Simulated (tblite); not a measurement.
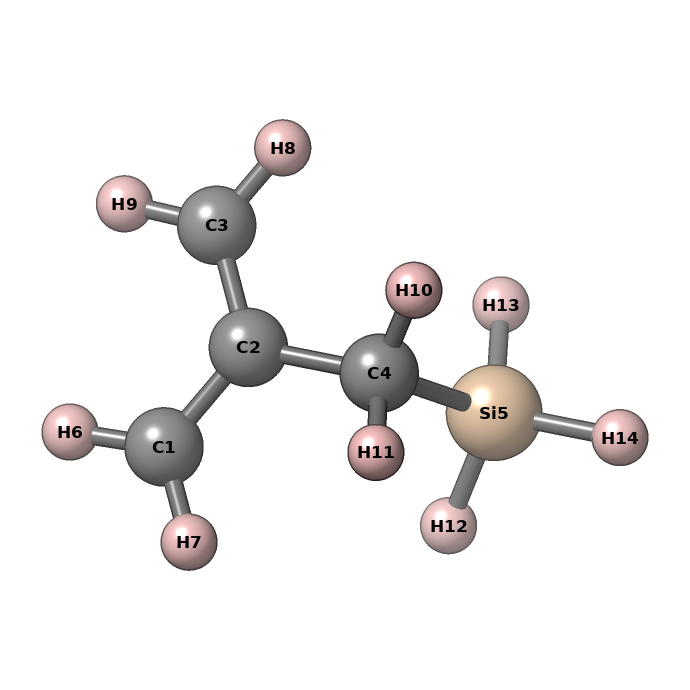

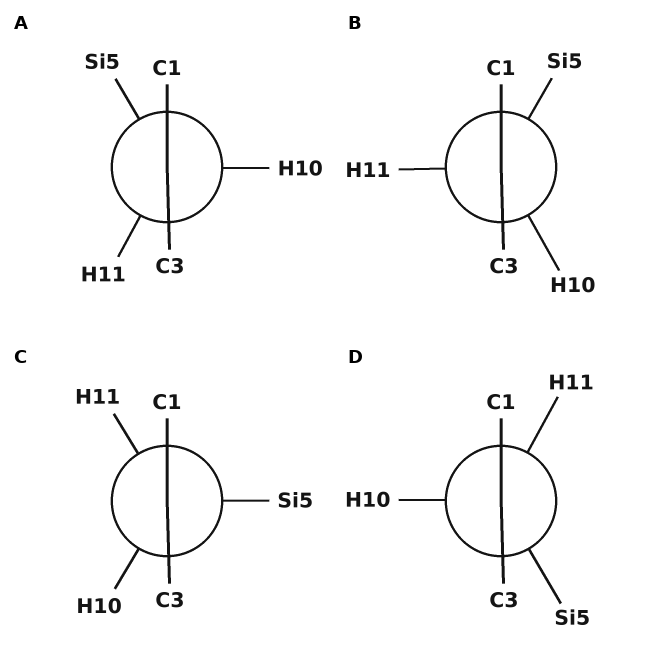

Distant atoms are faded towards the background colour. Bonds that would overlap in a projection are set slightly apart. Charge 0, doublet. Computed geometry: GFN2-xTB optimisation. A GFN2-xTB frequency run at this geometry shows a minimum.

Which Newman projection shows the view along C2–C4, with C2 in front?

Answer. C. The torsion angle C1–C2–C4–Si5 is 90°, about perpendicular.

Timing: the GFN2-xTB harmonic vibrations run behind this (14 atoms in its input) needed 0.39 s on one thread of AMD EPYC 7B13, with a peak memory of 0.18 GiB. The host was shared with other jobs, which can slow a run.
